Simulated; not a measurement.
**Single-point calculation of Ti₃₆O₇₁ (part 1 of 2)**

System: Ti₃₆O₇₁ (defect cell, 107 atoms in the cell).
Method: DFT, HSE06, PAW, plane waves (unnamed code).

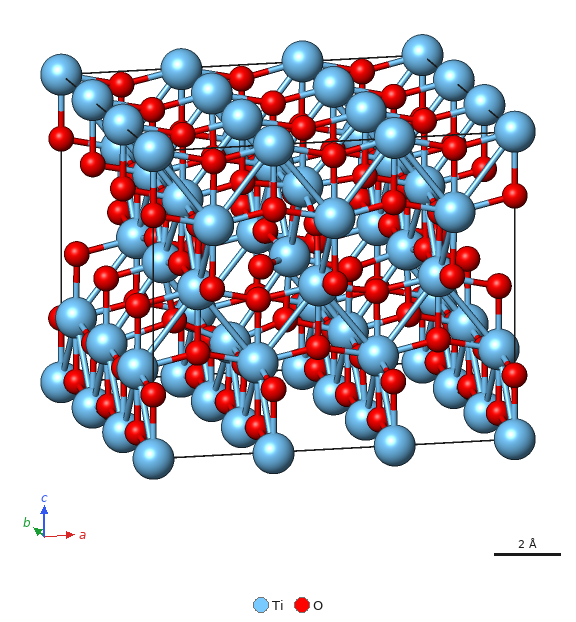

*The input geometry (ball-and-stick view of the cell of the calculation, seen slightly off an axis). An atom can appear more than once, as a periodic image.*

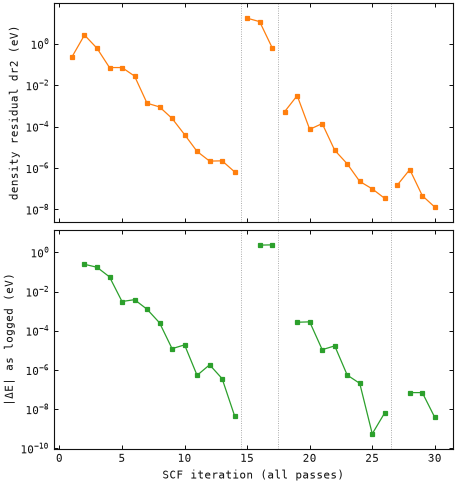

*Convergence of the self-consistent field: density residual dr2 and size of the energy change against the SCF iteration. The run starts with a semilocal functional; after that each stretch between dotted lines is one SCF of the hybrid functional between two exact rebuilds of the exchange operator by the outer loop. Early passes are stopped at a loose threshold.*

The passes take 14, 3, 9 and 4 iterations.

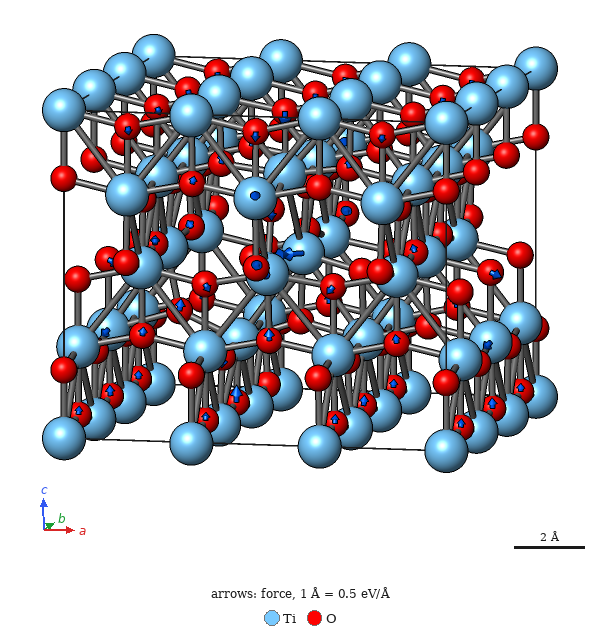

*Forces on the atoms as blue arrows (ball-and-stick view of the cell of the calculation, seen slightly off an axis); the smallest are left out.*

The largest act on O94 (0.63 eV/Å); Ti32 (0.40 eV/Å); O58, O85 (0.27 eV/Å); O93, O100 (0.20 eV/Å), among others. Atoms are counted from 1 in the order of the input and aren't labelled in the picture. 

The input that produced these results follows, with the program's output.

Input file:
```yaml
crystal:
  lattice:
    - [11.311282, 0.000005, -0.000027]
    - [0.000005, 11.311282, -0.000027]
    - [-0.000023, -0.000023, 9.548388]
  atoms:
    - { symbol: Ti, position: [0.000186, 0.999767, 0.999862] }
    - { symbol: Ti, position: [0.001150, 0.332472, 0.003527] }
    - { symbol: Ti, position: [0.002136, 0.668015, 0.999659] }
    - { symbol: Ti, position: [0.332843, 0.001100, 0.996284] }
    - { symbol: Ti, position: [0.328798, 0.328825, 0.999720] }
    - { symbol: Ti, position: [0.333528, 0.672794, 0.998648] }
    - { symbol: Ti, position: [0.668439, 0.001726, 0.999974] }
    - { symbol: Ti, position: [0.672977, 0.332920, 0.001234] }
    - { symbol: Ti, position: [0.670017, 0.669661, 0.999751] }
    - { symbol: Ti, position: [0.998339, 0.166406, 0.250817] }
    - { symbol: Ti, position: [0.998390, 0.501925, 0.248490] }
    - { symbol: Ti, position: [0.998819, 0.834472, 0.250799] }
    - { symbol: Ti, position: [0.330685, 0.165689, 0.249788] }
    - { symbol: Ti, position: [0.339937, 0.499369, 0.231594] }
    - { symbol: Ti, position: [0.330594, 0.835163, 0.249327] }
    - { symbol: Ti, position: [0.665008, 0.169610, 0.250225] }
    - { symbol: Ti, position: [0.666878, 0.503072, 0.244361] }
    - { symbol: Ti, position: [0.665945, 0.835812, 0.249668] }
    - { symbol: Ti, position: [0.165405, 0.999366, 0.748880] }
    - { symbol: Ti, position: [0.165167, 0.331735, 0.749854] }
    - { symbol: Ti, position: [0.168758, 0.666213, 0.749887] }
    - { symbol: Ti, position: [0.500860, 0.998896, 0.750985] }
    - { symbol: Ti, position: [0.499157, 0.339911, 0.768395] }
    - { symbol: Ti, position: [0.501939, 0.666949, 0.755128] }
    - { symbol: Ti, position: [0.833453, 0.999663, 0.748761] }
    - { symbol: Ti, position: [0.834728, 0.331263, 0.750280] }
    - { symbol: Ti, position: [0.834861, 0.666943, 0.749982] }
    - { symbol: Ti, position: [0.164212, 0.163567, 0.499735] }
    - { symbol: Ti, position: [0.151404, 0.496119, 0.505511] }
    - { symbol: Ti, position: [0.166480, 0.830827, 0.499854] }
    - { symbol: Ti, position: [0.496375, 0.151880, 0.494221] }
    - { symbol: Ti, position: [0.506554, 0.506404, 0.499746] }
    - { symbol: Ti, position: [0.498234, 0.828209, 0.496429] }
    - { symbol: Ti, position: [0.831376, 0.165355, 0.499447] }
    - { symbol: Ti, position: [0.828118, 0.497237, 0.503613] }
    - { symbol: Ti, position: [0.832422, 0.831418, 0.499716] }
    - { symbol: O, position: [0.999687, 0.000229, 0.207927] }
    - { symbol: O, position: [0.003861, 0.334910, 0.211409] }
    - { symbol: O, position: [0.005326, 0.666540, 0.209679] }
    - { symbol: O, position: [0.332931, 0.000657, 0.204414] }
    - { symbol: O, position: [0.336798, 0.332791, 0.204800] }
    - { symbol: O, position: [0.329100, 0.669380, 0.204576] }
    - { symbol: O, position: [0.664617, 0.001761, 0.208162] }
    - { symbol: O, position: [0.662392, 0.335571, 0.207000] }
    - { symbol: O, position: [0.671574, 0.668745, 0.207329] }
    - { symbol: O, position: [0.998014, 0.162982, 0.457434] }
    - { symbol: O, position: [0.997801, 0.503597, 0.460810] }
    - { symbol: O, position: [0.999306, 0.827943, 0.459470] }
    - { symbol: O, position: [0.331075, 0.161516, 0.456369] }
    - { symbol: O, position: [0.332253, 0.840222, 0.455438] }
    - { symbol: O, position: [0.662722, 0.178445, 0.458232] }
    - { symbol: O, position: [0.666709, 0.479564, 0.455122] }
    - { symbol: O, position: [0.664032, 0.828080, 0.458093] }
    - { symbol: O, position: [0.998607, 0.167054, 0.043405] }
    - { symbol: O, position: [0.004186, 0.500916, 0.046290] }
    - { symbol: O, position: [0.999379, 0.833370, 0.043164] }
    - { symbol: O, position: [0.331469, 0.166327, 0.039747] }
    - { symbol: O, position: [0.333347, 0.500623, 0.039454] }
    - { symbol: O, position: [0.336008, 0.835670, 0.038339] }
    - { symbol: O, position: [0.669005, 0.168158, 0.042525] }
    - { symbol: O, position: [0.666192, 0.501738, 0.042116] }
    - { symbol: O, position: [0.665511, 0.835533, 0.041788] }
    - { symbol: O, position: [0.999999, 0.999275, 0.791807] }
    - { symbol: O, position: [0.000520, 0.332943, 0.795208] }
    - { symbol: O, position: [0.001530, 0.663822, 0.791499] }
    - { symbol: O, position: [0.334657, 0.003396, 0.788107] }
    - { symbol: O, position: [0.332563, 0.336392, 0.794905] }
    - { symbol: O, position: [0.335429, 0.662017, 0.792613] }
    - { symbol: O, position: [0.666368, 0.004570, 0.789966] }
    - { symbol: O, position: [0.669163, 0.329175, 0.794836] }
    - { symbol: O, position: [0.668599, 0.670849, 0.792414] }
    - { symbol: O, position: [0.165485, 0.168063, 0.291936] }
    - { symbol: O, position: [0.185348, 0.499100, 0.313234] }
    - { symbol: O, position: [0.165717, 0.835253, 0.292421] }
    - { symbol: O, position: [0.497900, 0.167168, 0.289687] }
    - { symbol: O, position: [0.497457, 0.519117, 0.291128] }
    - { symbol: O, position: [0.498980, 0.831497, 0.291895] }
    - { symbol: O, position: [0.831261, 0.168643, 0.292581] }
    - { symbol: O, position: [0.835071, 0.501550, 0.291201] }
    - { symbol: O, position: [0.832702, 0.835608, 0.293057] }
    - { symbol: O, position: [0.166717, 0.999570, 0.956183] }
    - { symbol: O, position: [0.165978, 0.332612, 0.960038] }
    - { symbol: O, position: [0.167861, 0.669140, 0.957046] }
    - { symbol: O, position: [0.500508, 0.005308, 0.953222] }
    - { symbol: O, position: [0.500227, 0.334258, 0.960448] }
    - { symbol: O, position: [0.501383, 0.667266, 0.957650] }
    - { symbol: O, position: [0.832989, 0.999796, 0.956521] }
    - { symbol: O, position: [0.835318, 0.337019, 0.961110] }
    - { symbol: O, position: [0.835222, 0.666573, 0.957956] }
    - { symbol: O, position: [0.162426, 0.998337, 0.542126] }
    - { symbol: O, position: [0.160318, 0.331440, 0.543361] }
    - { symbol: O, position: [0.177948, 0.663002, 0.541420] }
    - { symbol: O, position: [0.503053, 0.998282, 0.538712] }
    - { symbol: O, position: [0.399866, 0.399747, 0.499255] }
    - { symbol: O, position: [0.480191, 0.666894, 0.544210] }
    - { symbol: O, position: [0.827145, 0.999470, 0.540169] }
    - { symbol: O, position: [0.839903, 0.332368, 0.544257] }
    - { symbol: O, position: [0.826970, 0.664282, 0.541441] }
    - { symbol: O, position: [0.168051, 0.165592, 0.707593] }
    - { symbol: O, position: [0.167670, 0.498020, 0.709825] }
    - { symbol: O, position: [0.168450, 0.831357, 0.707057] }
    - { symbol: O, position: [0.498676, 0.185076, 0.686931] }
    - { symbol: O, position: [0.517902, 0.497420, 0.708475] }
    - { symbol: O, position: [0.501205, 0.835229, 0.708232] }
    - { symbol: O, position: [0.835496, 0.165691, 0.707302] }
    - { symbol: O, position: [0.831245, 0.499013, 0.707569] }
    - { symbol: O, position: [0.835851, 0.832740, 0.706471] }
  symmetry: { detect: false }
kpoints:
  mp_grid: { grid: [1, 1, 1], shift: [0.25, 0.25, 0.25] }
hamiltonian:
  xc: hse06
scf:
  occupations: { method: fermi_dirac, width: 0.01 }
output:
  forces: true
  eigenvalues: true
  populations: true
  eigenstates: { kpoints: [[0.25, 0.25, 0.25]], e_range: [-6.0, 6.0], localisation: true }
  write_density: true
  write_potential: true
  elf: true
  volumetric_format: npy
```

Run as:
```bash
dft run in.yaml --threads 4 --pin off --max-ram 61750MiB --runs-dir r --events-out ev --progress --plain --backend cuda --devices 0, --max-vram 37GiB
```

Log:
```
Pseudopotentials: kind: paw
Functional definition: HSE06
  parameter a = 0.25
  parameter omega = 0.11/bohr
  exchange = pbe_x - a*pbe_x_sr(omega) + a*exact_x_sr(omega)
  correlation = pbe_c
Crystal: 107 atoms, lattice volume = 1221.669 Å³
Basis set: ecut = 420 eV, 23803 PW (Γ), exchange–correlation on 160×160×128 points (8 copies of the dense FFT grid, shifted against one another)
Bands: 536, of which v1, the nominal top of the filled ones, is band 429 counted from 1 (428 counted from 0)
Symmetry: 1 space group operations
k-points: 1
Non-local potential: Ti, projectors of the file, l = 0: 3, l = 1: 2, l = 2: 3, l = 3: 1
Non-local potential: O, projectors of the file, l = 0: 2, l = 1: 2, l = 2: 1
PAW form: soft (Blöchl's): semilocal exchange-correlation on the pseudo side does not see the compensation charge
PAW frozen core: Ti, regenerated for the run's functional, and the local potential with it (the file was generated under x = pbe(κ = 0.804, μ = 0.2195149727645171), c = pbe(β = 0.06672455060314922))
PAW frozen core: O, regenerated for the run's functional, and the local potential with it (the file was generated under x = pbe(κ = 0.804, μ = 0.2195149727645171), c = pbe(β = 0.06672455060314922))
PAW one-centre angular grid: Ti, 590 points (default); XC on 64 Gauss nodes
PAW one-centre angular grid: O, 110 points (default); XC on 96 Gauss nodes
Initial density: superposition of atomic densities (neutral atoms: chi_scale 0, normalization atom), corrected by the library's trained network
Initial wavefunctions: pseudopotential atomic-orbital guess
Functional: x = pbe(κ = 0.804, μ = 0.2195149727645171), c = pbe(β = 0.06672455060314922), warm-up for x = pbe(κ = 0.804, μ = 0.2195149727645171) + 0.25 (exact − pbe) at short range (hse, ω = 0.20786987370883472 Å⁻¹), c = pbe(β = 0.06672455060314922); HSE06 as pw.x's `hse` composes it (authors' and Libxc's form: `xc: wpbeh`)
SCF iter   1: F=—  HF=-130423.888475 eV  |F-HF|=—  |Δ(HF+E_count)|=         —  Δρ=4.91e-3  dr2=2.34e-1  ethr=1.77e-3  ⟨swp⟩=5.0  Hψ=2211  notcnv=0
preconditioner: auto → none  [insulator: Δε(μ)=0.146 eV  Ē_g=9.738 eV  σ=0.010 eV  W_gap=1.00  n_scr=346 (ndim 8)  ℏωp=25.4 eV  f_vac=0.100  D(μ)=0.27/eV (n_scr^D=0)]
SCF iter   2: F=—  HF=-130424.133303 eV  |F-HF|=—  |Δ(HF+E_count)|=   2.45e-1  Δρ=8.43e-3  dr2=2.66e0  ethr=2.73e-5  ⟨swp⟩=18.0  Hψ=1995  notcnv=0  defer=1
SCF iter   3: F=—  HF=-130423.960148 eV  |F-HF|=—  |Δ(HF+E_count)|=   1.73e-1  Δρ=4.18e-3  dr2=6.12e-1  ethr=2.73e-5  ⟨swp⟩=9.0  Hψ=1805  notcnv=0  defer=5
SCF iter   4: F=—  HF=-130423.904372 eV  |F-HF|=—  |Δ(HF+E_count)|=   5.58e-2  Δρ=1.90e-3  dr2=7.15e-2  ethr=2.73e-5  ⟨swp⟩=12.0  Hψ=1250  notcnv=0  defer=3
SCF iter   5: F=—  HF=-130423.907469 eV  |F-HF|=—  |Δ(HF+E_count)|=   3.10e-3  Δρ=1.57e-3  dr2=7.16e-2  ethr=8.33e-6  ⟨swp⟩=8.0  Hψ=1501  notcnv=0  defer=1
SCF iter   6: F=—  HF=-130423.903616 eV  |F-HF|=—  |Δ(HF+E_count)|=   3.85e-3  Δρ=9.37e-4  dr2=2.78e-2  ethr=8.33e-6  ⟨swp⟩=4.0  Hψ=1105  notcnv=0
iter 7 solved again at ethr=1.49e-7 eV; its pass at ethr=3.24e-6 eV (dr2=1.28e-3 eV) is discarded
SCF iter   7: F=—  HF=-130423.902370 eV  |F-HF|=—  |Δ(HF+E_count)|=   1.25e-3  Δρ=3.84e-4  dr2=1.36e-3  ethr=1.49e-7  ⟨swp⟩=8.0  Hψ=2584  notcnv=0  defer=2
SCF iter   8: F=—  HF=-130423.902623 eV  |F-HF|=—  |Δ(HF+E_count)|=   2.53e-4  Δρ=2.24e-4  dr2=8.97e-4  ethr=1.49e-7  ⟨swp⟩=5.0  Hψ=1048  notcnv=0  defer=3
SCF iter   9: F=—  HF=-130423.902636 eV  |F-HF|=—  |Δ(HF+E_count)|=   1.22e-5  Δρ=1.04e-4  dr2=2.50e-4  ethr=1.05e-7  ⟨swp⟩=5.0  Hψ=984  notcnv=0  defer=1
SCF iter  10: F=—  HF=-130423.902617 eV  |F-HF|=—  |Δ(HF+E_count)|=   1.90e-5  Δρ=4.80e-5  dr2=4.14e-5  ethr=2.92e-8  ⟨swp⟩=5.0  Hψ=1013  notcnv=0  defer=1
SCF iter  11: F=—  HF=-130423.902616 eV  |F-HF|=—  |Δ(HF+E_count)|=   5.31e-7  Δρ=2.83e-5  dr2=6.37e-6  ethr=4.82e-9  ⟨swp⟩=6.0  Hψ=1037  notcnv=0  defer=1
SCF iter  12: F=—  HF=-130423.902618 eV  |F-HF|=—  |Δ(HF+E_count)|=   1.83e-6  Δρ=1.57e-5  dr2=2.17e-6  ethr=7.42e-10  ⟨swp⟩=5.0  Hψ=1182  notcnv=0  defer=1
SCF iter  13: F=—  HF=-130423.902618 eV  |F-HF|=—  |Δ(HF+E_count)|=   3.61e-7  Δρ=1.14e-5  dr2=2.24e-6  ethr=2.53e-10  ⟨swp⟩=6.0  Hψ=1156  notcnv=0
SCF iter  14: F=-130423.902618 eV  HF=-130423.902618 eV  |F-HF|=5.17e-7  |Δ(HF+E_count)|=   4.51e-9  Δρ=5.87e-6  dr2=6.55e-7  ethr=2.53e-10  ⟨swp⟩=3.0  Hψ=968  notcnv=0
SCF 1 stopped early in 14 iterations: F = -130423.902618 eV  dr2 = 6.55e-7
  greatest PAW one-centre occupation: 0.999 electrons in one spin orbital (limit 2), on the Ti atom at site 35 (counted from 0), in its partial waves of l = 0
Initial density: handed on by an earlier stage of this run
Initial wavefunctions: those handed on with the density
Functional: x = pbe(κ = 0.804, μ = 0.2195149727645171) + 0.25 (exact − pbe) at short range (hse, ω = 0.20786987370883472 Å⁻¹), c = pbe(β = 0.06672455060314922); HSE06 as pw.x's `hse` composes it (authors' and Libxc's form: `xc: wpbeh`)
Exchange kernel: α = 0.2500, screened, ω = 0.2079 Å⁻¹, Wigner–Seitz truncation, v(0) = 932.1254 eV·Å³, q-mesh 1×1×1, nearest image of the exchange supercell L = 9.55 Å, pair-density grid 60×60×48, without the augmentation charges, whose exchange is taken in its separable form (sized by the pseudopotential files, 80×80×64 at the most), smooth part of the exchange summed in real space on grids 56×64
Frozen-core exchange: fock
SCF iter   1: F=—  HF=-130400.768961 eV  |F-HF|=—  |Δ(HF+E_count)|=         —  Δρ=3.20e-2  dr2=1.73e1  ethr=7.63e-10  ⟨swp⟩=15.0  Hψ=4308  notcnv=0
preconditioner: auto → none  [insulator: Δε(μ)=0.308 eV  Ē_g=12.709 eV  σ=0.010 eV  W_gap=1.00  n_scr=346 (ndim 8)  ℏωp=25.4 eV  f_vac=0.101  D(μ)=0.00/eV (n_scr^D=0)]
SCF iter   2: F=—  HF=-130398.442754 eV  |F-HF|=—  |Δ(HF+E_count)|=    2.33e0  Δρ=3.11e-2  dr2=1.18e1  ethr=7.63e-10  ⟨swp⟩=8.0  Hψ=3581  notcnv=0
SCF iter   3: F=—  HF=-130396.046315 eV  |F-HF|=—  |Δ(HF+E_count)|=    2.40e0  Δρ=5.23e-3  dr2=6.47e-1  ethr=7.63e-10  ⟨swp⟩=8.0  Hψ=3379  notcnv=0
  greatest PAW one-centre occupation: 1.000 electrons in one spin orbital (limit 2), on the Ti atom at site 35 (counted from 0), in its partial waves of l = 0
hybrid outer 1: dexx = +9.335e-1 eV, tail = 1.75e-3 eV
```

Cost: the HSE06 single point behind this (107 atoms in its input) took 1.8 min of wall time on one NVIDIA H100 GPU, with 4 threads of AMD EPYC 7R13. The host was shared, so the time is rough. The unnamed code was a development build.
